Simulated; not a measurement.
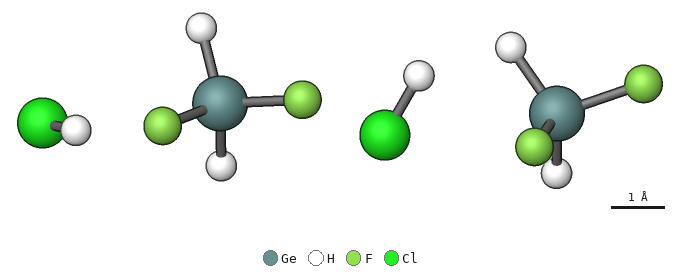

Two geometries of GeH$_{3}$ClF$_{2}$, drawn at one scale. One is the start of a relaxation, the other its converged end. The picture is a ball-and-stick view, seen at a tilt.

The calculation used RKS PBE/def2-SVP. Set-up: no spin polarisation; force threshold 0.03 eV/Å; at most 50 steps.

Question: Which geometry has the lower energy?

Answer: The left one is the relaxed one. The run was meant to prepare an end point of a later path (reaction) calculation, from a guessed geometry; whether the relaxed structure still is that end point isn't judged here. The largest move after the best rigid fit is that of an H atom, 1.34 Å. By element the largest moves are H 1.34 Å, F 0.85 Å, Ge 0.30 Å, Cl 0.24 Å. Some distances before and after: Cl–Ge 3.419 → 3.458 Å, F–Ge 1.744 → 1.775 Å, Cl–H 1.336 → 1.311 Å, Ge–H 1.551 → 1.539 Å. Among the angles between lasting bonds that change: H–Ge–H 119.1° → 121.8°, H–Ge–F 110.0° → 107.6°. The energy falls by 0.272 eV in 20 accepted moves (21 points after the start). The largest force component goes from 0.93 to 0.0097 eV/Å. The line search rejected the trial step at point 6 of the run, counted from 0.

The PBE/def2-SVP relaxation behind this (7 atoms in its input) took 25 s of wall time on 2 threads of Intel Xeon Platinum 8488C (Sapphire Rapids), with a peak memory of 0.15 GiB. Command: `dft run input.yaml --threads 2 --pin off --max-ram 3072MiB --backend cpu --events-out ev --progress --plain --runs-dir out`. The host was shared, and the program was a development build.
